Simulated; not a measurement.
## V(110) / 6.0 Å vacuum / V(110) under bias

How does V(110) / 6.0 Å vacuum / V(110) conduct as the bias rises, and where does the voltage fall?

Main program and level: unnamed code; plane-wave DFT, PBE, PAW files; density and current solved under bias between two reservoirs (Landauer), atoms on ideal sites; PAW set soft_1.

### 1. Set-up

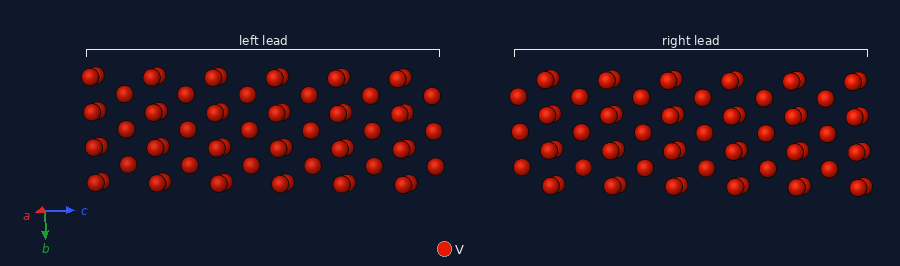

The starting structure, seen from the side, with the c axis across the page (vanadium red). 1×3×1 cells are drawn. Some periodic images of atoms are drawn too.

The cell holds 24 atoms: 24 V. Its edges and angles: a = 2.621 Å, b = 2.621 Å, c = 67.074 Å, α = 90.0°, β = 90.0°, γ = 109.5°. It derives from V. Regions: left lead, 12 atoms (12 V); right lead, 12 atoms (12 V). Vacuum lies along c.

### 2. The bias sweep

The density is solved on a 8×8 mesh with one point along the slab's normal, since vacuum closes the cell; the transmission takes a finer 18×18 mesh, because tunnelling weighs small parts of the zone. The current is taken at 300 K, and the energy step of 0.036 eV resolves that Fermi function; the density is filled with the wider smearing of 0.1 eV, which the coarser mesh needs. The outer part of each lead acts as a reservoir.

input.yaml reads:

```yaml
crystal:
  lattice:
    - [1.513, -2.1397051199, 0.0]
    - [1.513, 2.1397051199, 0.0]
    - [0.0, 0.0, 67.0735126372]
  atoms:
    - { symbol: V, position: [0.0, 0.0, 0.1043631044] }
    - { symbol: V, position: [0.5, 0.5, 0.1362639999] }
    - { symbol: V, position: [0.0, 0.0, 0.1681648954] }
    - { symbol: V, position: [0.5, 0.5, 0.200065791] }
    - { symbol: V, position: [0.0, 0.0, 0.2319666865] }
    - { symbol: V, position: [0.5, 0.5, 0.2638675821] }
    - { symbol: V, position: [0.0, 0.0, 0.2957684776] }
    - { symbol: V, position: [0.5, 0.5, 0.3276693731] }
    - { symbol: V, position: [0.0, 0.0, 0.3595702687] }
    - { symbol: V, position: [0.5, 0.5, 0.3914711642] }
    - { symbol: V, position: [0.0, 0.0, 0.4233720597] }
    - { symbol: V, position: [0.5, 0.5, 0.4552729553] }
    - { symbol: V, position: [0.5, 0.5, 0.5447270447] }
    - { symbol: V, position: [0.0, 0.0, 0.5766279403] }
    - { symbol: V, position: [0.5, 0.5, 0.6085288358] }
    - { symbol: V, position: [0.0, 0.0, 0.6404297313] }
    - { symbol: V, position: [0.5, 0.5, 0.6723306269] }
    - { symbol: V, position: [0.0, 0.0, 0.7042315224] }
    - { symbol: V, position: [0.5, 0.5, 0.7361324179] }
    - { symbol: V, position: [0.0, 0.0, 0.7680333135] }
    - { symbol: V, position: [0.5, 0.5, 0.799934209] }
    - { symbol: V, position: [0.0, 0.0, 0.8318351046] }
    - { symbol: V, position: [0.5, 0.5, 0.8637360001] }
    - { symbol: V, position: [0.0, 0.0, 0.8956368956] }
kpoints:
  mp_grid: { grid: [8, 8, 1] }
hamiltonian:
  xc: pbe
  pseudopotentials: { kind: paw, paw: { folder: soft_1 } }
scf:
  occupations: { method: fermi_dirac, width: 0.1 }
  max_iter: 80
output:
  current_voltage:
    leads: [[5, 7], [17, 19]]
    bias: [0.3, 0.6, 1.0, 1.5, 2.0]
    kmesh: [18, 18]
    de: 0.036
    electrode_ends: [11, 12]
  write_potential: true
  write_density: true
  volumetric_format: npy
  elf: true
```

Command:

```bash
$ dft run input.yaml --threads 4 --pin off --max-ram 15360MiB --backend cpu --events-out ev --progress --plain --runs-dir out
```

Numbers of over 12 decimals in the logs are rounded to 6 here.

Log:

```text
Engine: dft, aarch64-unknown-linux-gnu
Pseudopotentials: kind: paw
Pseudopotential: V, paw, valence charge 13, recommended cutoff 420 eV (normal), soft_1/V.paw
Functional definition: PBE
  parameter kappa = 0.804
  parameter beta = 0.066725
  exchange = pbe_x(kappa = kappa, mu = beta*pi^2/3)
  correlation = pbe_c(beta = beta)
Crystal: 24 atoms, lattice volume = 434.284 Å³
Basis set: ecut = 420 eV, 8483 PW (Γ)
Bands: 188, of which v1, the nominal top of the filled ones, is band 156 counted from 1 (155 counted from 0)
Symmetry: 8 space group operations
Space group: Cmmm (ITA 65), of the structure as read, at distance tolerance 7.6e-5 Å
k-points: 21 of 64
Non-local potential: V, projectors of the file, l = 0: 3, l = 1: 2, l = 2: 3, l = 3: 1
PAW form: soft (Blöchl's): semilocal exchange-correlation on the pseudo side does not see the compensation charge
PAW one-centre angular grid: V, 590 points (default); XC on 64 Gauss nodes
Initial density: superposition of atomic densities (neutral atoms: chi_scale 0, normalization atom)
Initial wavefunctions: pseudopotential atomic-orbital guess
Functional: x = pbe(κ = 0.804, μ = 0.219515), c = pbe(β = 0.066725)
SCF iter   1: F=—  HF=-69910.933560 eV  |F-HF|=—  |Δ(HF+E_count)|=         —  Δρ=1.04e-1  dr2=1.16e3  ethr=3.10e-3  ⟨swp⟩=8.6  Hψ=16649  notcnv=0
preconditioner: auto → LDOS  [metal: Δε(μ)=0.033 eV  Ē_g=3.411 eV  σ=0.100 eV  W_gap=0.08  n_scr=90 (ndim 8)  ℏωp=19.5 eV  f_vac=0.194  D(μ)=26.28/eV (n_scr^D=316)  β→1.0]
SCF iter   2: F=—  HF=-69939.233535 eV  |F-HF|=—  |Δ(HF+E_count)|=    2.83e1  Δρ=1.41e-1  dr2=4.90e3  ethr=3.10e-3  ⟨swp⟩=18.6  Hψ=44033  notcnv=0  defer=11  recentre
SCF iter   3: F=—  HF=-69896.715496 eV  |F-HF|=—  |Δ(HF+E_count)|=    4.25e1  Δρ=4.99e-2  dr2=3.07e2  ethr=3.10e-3  ⟨swp⟩=16.4  Hψ=27335  notcnv=0  defer=24
SCF iter   4: F=—  HF=-69895.776818 eV  |F-HF|=—  |Δ(HF+E_count)|=   9.39e-1  Δρ=1.35e-2  dr2=1.67e1  ethr=3.10e-3  ⟨swp⟩=11.4  Hψ=12808  notcnv=0  defer=62
SCF iter   5: F=—  HF=-69894.970380 eV  |F-HF|=—  |Δ(HF+E_count)|=   8.06e-1  Δρ=6.21e-3  dr2=5.65e0  ethr=3.10e-3  ⟨swp⟩=3.3  Hψ=6164  notcnv=0  defer=7
SCF iter   6: F=—  HF=-69894.544354 eV  |F-HF|=—  |Δ(HF+E_count)|=   4.26e-1  Δρ=5.85e-3  dr2=4.83e0  ethr=1.81e-3  ⟨swp⟩=3.7  Hψ=6194  notcnv=0  defer=8
SCF iter   7: F=—  HF=-69894.594106 eV  |F-HF|=—  |Δ(HF+E_count)|=   4.98e-2  Δρ=6.44e-3  dr2=9.07e0  ethr=1.55e-3  ⟨swp⟩=3.3  Hψ=5335  notcnv=0  defer=3
SCF iter   8: F=—  HF=-69895.248325 eV  |F-HF|=—  |Δ(HF+E_count)|=   6.54e-1  Δρ=8.60e-3  dr2=3.39e1  ethr=1.55e-3  ⟨swp⟩=5.5  Hψ=7950  notcnv=0  defer=4  recentre
SCF iter   9: F=—  HF=-69894.490381 eV  |F-HF|=—  |Δ(HF+E_count)|=   7.58e-1  Δρ=2.25e-3  dr2=1.18e0  ethr=1.55e-3  ⟨swp⟩=3.5  Hψ=5864  notcnv=0  defer=2
SCF iter  10: F=—  HF=-69894.486263 eV  |F-HF|=—  |Δ(HF+E_count)|=   4.12e-3  Δρ=1.34e-3  dr2=2.48e-1  ethr=3.78e-4  ⟨swp⟩=2.5  Hψ=5069  notcnv=0  defer=4
SCF iter  11: F=—  HF=-69894.490577 eV  |F-HF|=—  |Δ(HF+E_count)|=   4.31e-3  Δρ=4.41e-4  dr2=9.97e-2  ethr=7.94e-5  ⟨swp⟩=2.0  Hψ=4762  notcnv=0
SCF iter  12: F=—  HF=-69894.476710 eV  |F-HF|=—  |Δ(HF+E_count)|=   1.39e-2  Δρ=2.40e-4  dr2=9.98e-3  ethr=3.20e-5  ⟨swp⟩=2.1  Hψ=4777  notcnv=0
SCF iter  13: F=—  HF=-69894.472898 eV  |F-HF|=—  |Δ(HF+E_count)|=   3.81e-3  Δρ=1.46e-4  dr2=9.56e-4  ethr=3.20e-6  ⟨swp⟩=2.3  Hψ=5232  notcnv=0
SCF iter  14: F=—  HF=-69894.472516 eV  |F-HF|=—  |Δ(HF+E_count)|=   3.82e-4  Δρ=1.08e-4  dr2=4.65e-4  ethr=3.06e-7  ⟨swp⟩=2.5  Hψ=5751  notcnv=0
SCF iter  15: F=—  HF=-69894.472502 eV  |F-HF|=—  |Δ(HF+E_count)|=   1.38e-5  Δρ=3.31e-5  dr2=8.55e-5  ethr=1.49e-7  ⟨swp⟩=2.1  Hψ=5020  notcnv=0  defer=1
SCF iter  16: F=—  HF=-69894.472716 eV  |F-HF|=—  |Δ(HF+E_count)|=   2.14e-4  Δρ=1.61e-5  dr2=1.71e-6  ethr=2.74e-8  ⟨swp⟩=2.5  Hψ=5483  notcnv=0
SCF iter  17: F=—  HF=-69894.472719 eV  |F-HF|=—  |Δ(HF+E_count)|=   2.36e-6  Δρ=5.26e-6  dr2=3.53e-7  ethr=5.48e-10  ⟨swp⟩=3.8  Hψ=7851  notcnv=0
SCF iter  18: F=—  HF=-69894.472719 eV  |F-HF|=—  |Δ(HF+E_count)|=   6.78e-8  Δρ=2.40e-6  dr2=1.08e-7  ethr=3.21e-11  ⟨swp⟩=23.9  Hψ=20005  notcnv=0
SCF iter  19: F=-69894.472719 eV  HF=-69894.472719 eV  |F-HF|=3.52e-8  |Δ(HF+E_count)|=   1.21e-8  Δρ=1.33e-6  dr2=4.46e-8  ethr=3.21e-11  ⟨swp⟩=2.3  Hψ=6764  notcnv=0
SCF 1 converged in 19 iterations: F = -69894.472719 eV  dr2 = 4.46e-8
  greatest PAW one-centre occupation: 1.000 electrons in one spin orbital (limit 2), on the V atom at site 22 (counted from 0), in its partial waves of l = 0
bias +0 V, iteration  1: dr2 1.64e-1 eV, mean Fermi level 11.3124 eV
bias +0 V, iteration  2: dr2 7.16e-4 eV, mean Fermi level 11.3138 eV
bias +0 V, iteration  3: dr2 5.81e-4 eV, mean Fermi level 11.3122 eV
bias +0 V, iteration  4: dr2 2.63e-5 eV, mean Fermi level 11.3131 eV
bias +0 V, iteration  5: dr2 1.34e-5 eV, mean Fermi level 11.3131 eV
bias +0 V, iteration  6: dr2 3.88e-6 eV, mean Fermi level 11.3132 eV
bias +0 V, iteration  7: dr2 1.76e-7 eV, mean Fermi level 11.3133 eV
bias +0 V, iteration  8: dr2 3.40e-8 eV, mean Fermi level 11.3133 eV
bias +0.3 V, iteration  1: dr2 9.84e2 eV, mean Fermi level 11.3247 eV
bias +0.3 V, iteration  2: dr2 1.33e2 eV, mean Fermi level 11.3151 eV
bias +0.3 V, iteration  3: dr2 1.37e0 eV, mean Fermi level 11.3147 eV
bias +0.3 V, iteration  4: dr2 8.63e-4 eV, mean Fermi level 11.3140 eV
bias +0.3 V, iteration  5: dr2 1.40e-4 eV, mean Fermi level 11.3141 eV
bias +0.3 V, iteration  6: dr2 1.06e-4 eV, mean Fermi level 11.3140 eV
bias +0.3 V, iteration  7: dr2 3.49e-5 eV, mean Fermi level 11.3139 eV
bias +0.3 V, iteration  8: dr2 4.31e-7 eV, mean Fermi level 11.3139 eV
bias +0.3 V, iteration  9: dr2 2.82e-7 eV, mean Fermi level 11.3139 eV
bias +0.3 V, iteration 10: dr2 9.64e-8 eV, mean Fermi level 11.3139 eV
bias +0.6 V, iteration  1: dr2 1.74e-1 eV, mean Fermi level 11.3156 eV
bias +0.6 V, iteration  2: dr2 1.26e-2 eV, mean Fermi level 11.3171 eV
bias +0.6 V, iteration  3: dr2 2.37e-3 eV, mean Fermi level 11.3173 eV
bias +0.6 V, iteration  4: dr2 2.01e-4 eV, mean Fermi level 11.3177 eV
bias +0.6 V, iteration  5: dr2 7.15e-5 eV, mean Fermi level 11.3178 eV
bias +0.6 V, iteration  6: dr2 1.36e-5 eV, mean Fermi level 11.3179 eV
bias +0.6 V, iteration  7: dr2 6.53e-7 eV, mean Fermi level 11.3179 eV
bias +0.6 V, iteration  8: dr2 5.59e-7 eV, mean Fermi level 11.3179 eV
bias +0.6 V, iteration  9: dr2 9.56e-8 eV, mean Fermi level 11.3179 eV
bias +1 V, iteration  1: dr2 2.44e-1 eV, mean Fermi level 11.3199 eV
bias +1 V, iteration  2: dr2 9.66e-2 eV, mean Fermi level 11.3207 eV
bias +1 V, iteration  3: dr2 5.24e-3 eV, mean Fermi level 11.3204 eV
bias +1 V, iteration  4: dr2 4.81e-3 eV, mean Fermi level 11.3203 eV
bias +1 V, iteration  5: dr2 5.50e-4 eV, mean Fermi level 11.3202 eV
bias +1 V, iteration  6: dr2 5.41e-5 eV, mean Fermi level 11.3201 eV
bias +1 V, iteration  7: dr2 1.33e-4 eV, mean Fermi level 11.3202 eV
bias +1 V, iteration  8: dr2 1.89e-5 eV, mean Fermi level 11.3201 eV
bias +1 V, iteration  9: dr2 1.50e-6 eV, mean Fermi level 11.3201 eV
bias +1 V, iteration 10: dr2 2.58e-8 eV, mean Fermi level 11.3201 eV
bias +1.5 V, iteration  1: dr2 1.30e0 eV, mean Fermi level 11.3228 eV
bias +1.5 V, iteration  2: dr2 3.83e-1 eV, mean Fermi level 11.3216 eV
bias +1.5 V, iteration  3: dr2 9.63e-2 eV, mean Fermi level 11.3197 eV
[...]
bias +2 V, iteration  3: dr2 1.94e-3 eV, mean Fermi level 11.3218 eV
bias +2 V, iteration  4: dr2 1.15e-3 eV, mean Fermi level 11.3217 eV
bias +2 V, iteration  5: dr2 4.03e-4 eV, mean Fermi level 11.3219 eV
bias +2 V, iteration  6: dr2 1.31e-4 eV, mean Fermi level 11.3220 eV
bias +2 V, iteration  7: dr2 4.53e-5 eV, mean Fermi level 11.3220 eV
bias +2 V, iteration  8: dr2 2.69e-5 eV, mean Fermi level 11.3221 eV
bias +2 V, iteration  9: dr2 1.44e-5 eV, mean Fermi level 11.3221 eV
bias +2 V, iteration 10: dr2 1.29e-7 eV, mean Fermi level 11.3221 eV
bias +2 V, iteration 11: dr2 2.93e-7 eV, mean Fermi level 11.3221 eV
bias +2 V, iteration 12: dr2 2.99e-7 eV, mean Fermi level 11.3221 eV
bias +2 V, iteration 13: dr2 1.11e-7 eV, mean Fermi level 11.3221 eV
bias +2 V, iteration 14: dr2 5.30e-9 eV, mean Fermi level 11.3221 eV
transmission: 327 of 3185 steps passed
transmission: 642 of 3185 steps passed
[...]
transmission: 3185 of 3185 steps passed
WARN: The output density's exchange-correlation potential varies sharply where the density is thin. Do not read a vacuum level from v_tot or v_xc, or from such a field of the output density. On a cell that repeats whose density bears no net charge and no dipole along the vacuum's axis use v_es (v_loc + v_h of the components); under efield.dipole_correction with no amplitude use v_es + v_field, which holds any externa [...]
SCF converged after 19 iterations
Free energy (F): -69894.472719 eV
Harris-Foulkes:  -69894.472719 eV  (|F-HF|=3.52e-8)
Internal energy: -69893.087255 eV  (E = F + TS)
E sigma→0 (E₀):  -69893.779987 eV
Entropy (-TS):   -1.385463 eV (-57.728 meV/atom)
Fermi energy:    11.309469 eV
--- Per-component energies (eV) ---
  E_band       = -5109.287081
  E_kinetic    = 7072.358072
  E_local      = -398372.228061  (includes V_loc(G=0)·N_el)
  E_nonlocal   = 1955.517322
  E_hartree    = 196398.447735
  E_xc         = -2751.492427
  E_vxc        = -3479.934584  (∫ρ·V_xc dr)
  E_paw        = -27004.389044  (= ΣΔE_a)
  E_vpaw       = -5081.797594  (= ΣTr[D̂ρ^β])
  E_aug_tail   = 0.024606  (compensation charges beyond the density's cutoff)
  E_ewald      = 152808.674542
  E_smearing   = -1.385463  (= −TS)
  E_closure    = -0.000000  (closes the sum)
  Σ components = -69894.472719   (vs F -69894.472719, Δ=0.00e0)
--- Band table (eV; the first three rows and the last of 21) ---
  k-point 0: bands = [... 152 lower, 11.5909, 11.5909, 11.6012, 11.6014, 11.6135, 11.6633, 11.6649, 11.6721, ... 28 higher]
  k-point 1: bands = [... 152 lower, 11.3508, 11.3536, 11.4070, 11.4419, 11.4420, 11.4751, 11.4907, 11.4925, ... 28 higher]
  k-point 2: bands = [... 152 lower, 10.9466, 10.9587, 10.9888, 10.9888, 11.0499, 11.0541, 11.1027, 11.1034, ... 28 higher]
  k-point 20: bands = [... 152 lower, 12.2554, 12.2576, 12.3125, 12.3127, 12.7432, 12.7463, 12.7643, 12.7663, ... 28 higher]
--- Current–voltage curve ---
  leads      : [5, 7] from 7.00 to 30.54 and [17, 19] from 36.54 to 60.07 Å, reservoirs outside 21.98 and 45.10
  electrodes : end at 30.54 and 36.54 Å
  density    : 426 bands, filled at a thermal energy of 1.000e-1 eV; current at 300 K
  bias (V)   current (A)   every other point   every other energy   edges, levels   drop (V)   electrons moved   misfit (meV)   iterations
        +0      0.0000e0            0.0000e0             0.0000e0        0.0000e0     +0.000            0.00e0           32.4   8
      +0.3     1.3762e-6           1.6163e-6            1.4063e-6       2.3162e-7     +0.288           2.26e-3           33.9   10
      +0.6     1.3264e-6           1.3853e-6            1.3398e-6       8.9199e-8     +0.585           4.32e-3           34.9   9
        +1     9.6801e-7           8.9148e-7            9.7040e-7       2.6973e-8     +0.986           8.99e-3           35.8   10
      +1.5     1.4148e-6           1.3828e-6            1.3747e-6       1.2792e-7     +1.487           1.83e-2           33.2   12
        +2     2.3075e-6           2.5187e-6            2.3103e-6       5.8233e-8     +1.983           2.47e-2           39.4   14
  At 0 V the conductance is 7.4962e-6 S, 1.1578e14 S/m².
```

Run time: 60 min. Hardware: 4 threads of Arm Neoverse V1, shared host; peak memory 7.5 GiB; 3.8 h of CPU time.

This run has no spin polarisation, although V can carry a moment.

Numbers from this step:

* free energy: -69894.4727 eV
* energy at zero smearing: -69893.7800 eV
* Fermi energy: 11.31 eV
* conductance at 0 V: 1.16e14 S/m²
* conductance at 0 V per cell: 0.09675 G₀
* current at 0.3 V: 1.38e-6 A
* voltage drop at 0.3 V: 0.2881 V
* current at 0.6 V: 1.33e-6 A
* voltage drop at 0.6 V: 0.5847 V
* current at 1 V: 9.68e-7 A
* voltage drop at 1 V: 0.9865 V
* current at 1.5 V: 1.41e-6 A
* voltage drop at 1.5 V: 1.487 V
* current at 2 V: 2.31e-6 A
* voltage drop at 2 V: 1.983 V
* cell area: 6.475 Å²

Cell area 6.475 Å². Table of current through one cell, I by bias:

```csv
bias (V),"current through one cell, I (μA)"
0.000,0
0.300,1.38
0.600,1.33
1.000,0.968
1.500,1.41
2.000,2.31
```

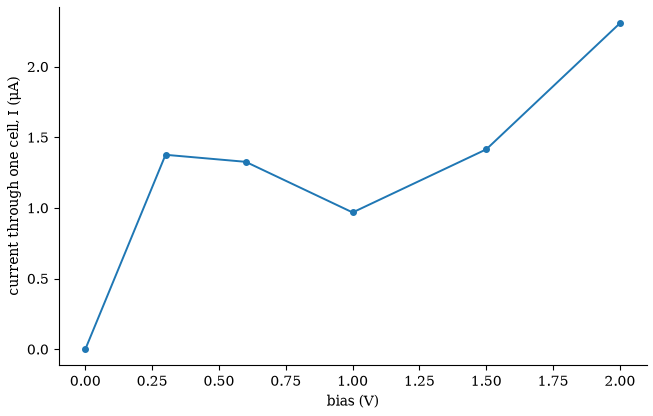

Current through one cell, I against bias.

Curves for up to five of the biases; the window between the two Fermi levels is ±V/2. Transmission per spin, zone mean against energy, zero at the mean Fermi level; read off at these points:

```csv
energy (eV),0 V,0.3 V,0.6 V,1.5 V,2 V
-1.250,-,-,-,-,0.00948
-1.000,-,-,-,0.00282,0.00123
-0.750,-,-,-,6.5e-4,5.8e-4
-0.500,-,-,0.0366,0.00186,3.0e-4
-0.432,-,0.0669,0.0379,0.00462,3.5e-4
-0.324,-,0.0764,0.0337,0.00167,0.00225
-0.288,0.116,0.0694,0.0487,0.00255,0.00278
-0.250,0.112,0.0541,0.0400,0.00178,7.2e-4
-0.108,0.0865,0.0715,0.0250,0.00607,0.00158
0.000,0.101,0.0677,0.0317,0.00932,0.00373
0.250,0.0632,0.0398,0.0260,0.0171,0.0261
0.500,-,-,0.0263,0.0385,0.0379
0.750,-,-,-,0.0272,0.0366
1.000,-,-,-,0.0130,0.0279
1.250,-,-,-,-,0.0147
```

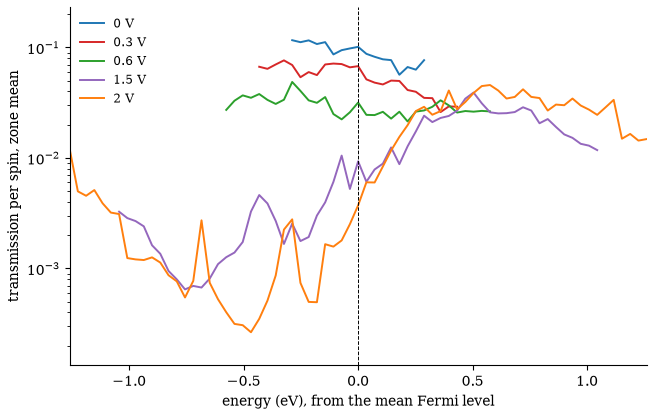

Transmission per spin, zone mean, plotted against energy.

Table of open channels of the leads at 0 V, zone mean by energy, zero at the Fermi level:

```csv
energy (eV),channels left,channels right
-0.288,1.84,1.84
-0.252,1.98,1.98
-0.216,2.00,2.00
-0.180,1.95,1.95
-0.144,1.91,1.91
-0.108,1.92,1.92
-0.072,1.78,1.78
-0.036,1.73,1.73
0.000,1.70,1.70
0.036,1.67,1.67
0.072,1.60,1.60
0.108,1.55,1.55
0.144,1.43,1.43
0.180,1.34,1.34
0.216,1.29,1.29
0.252,1.14,1.14
0.288,1.09,1.09
```

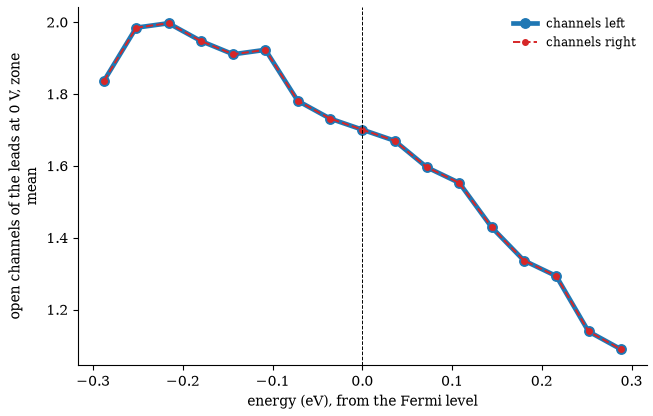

Open channels of the leads at 0 V, zone mean against energy.

Hartree potential energy less that at 0 V, planar mean against z:

```csv
z (Å),0.3 V (eV),0.6 V (eV),1 V (eV),1.5 V (eV),2 V (eV)
10,0.150,0.304,0.506,0.754,1.01
20,0.148,0.301,0.502,0.749,1.000
30,0.139,0.280,0.475,0.726,0.965
40,-0.138,-0.282,-0.483,-0.737,-0.986
50,-0.146,-0.292,-0.491,-0.742,-0.989
60,-0.149,-0.295,-0.493,-0.744,-0.991
```

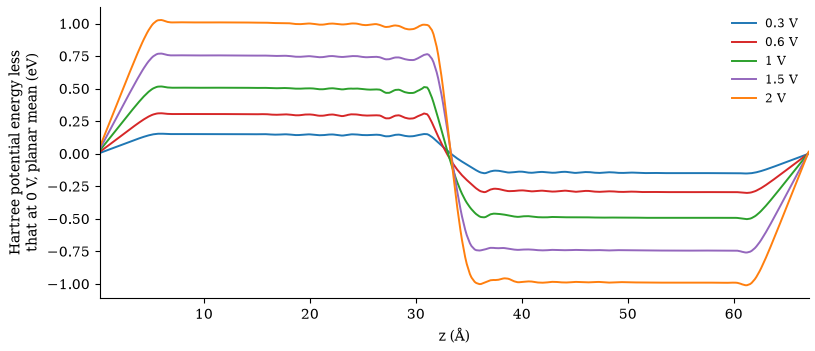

Hartree potential energy less that at 0 V, planar mean, plotted against z.

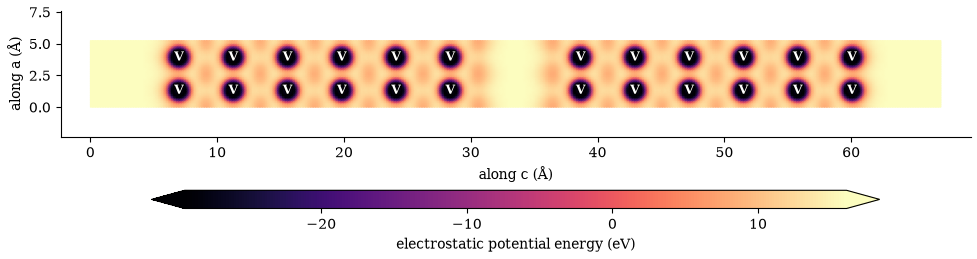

Electrostatic potential energy in the ca plane at fractional y = 0.000, with atoms of V within 0.2 Å of it. With pseudopotentials it is smooth inside the atoms' cores, unlike the true potential. The map starts off the cell's origin, so that atoms lie inside it.

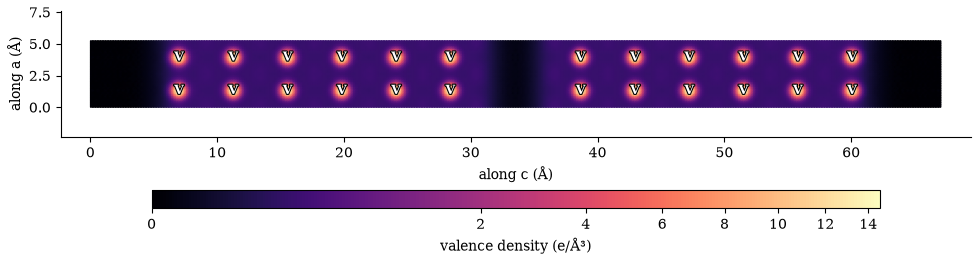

Valence density in the ca plane at fractional y = 0.000, with atoms of V within 0.2 Å of it. It is the smooth field of the valence electrons, not physical close to the nuclei. The map starts off the cell's origin, so that atoms lie inside it. The colour scale is stretched toward low values.

(Part 1 of 2 ends here.)

[Logs are printed without paths, hosts, clocks, repeated set-up lines and the standing remarks that a program may print on its own settings, such as how far it seeks lower states.]

[Hosts, paths, dates, database ids (printed as entryN), source tags and the programs' standing remarks are cut or masked in the printed files.]
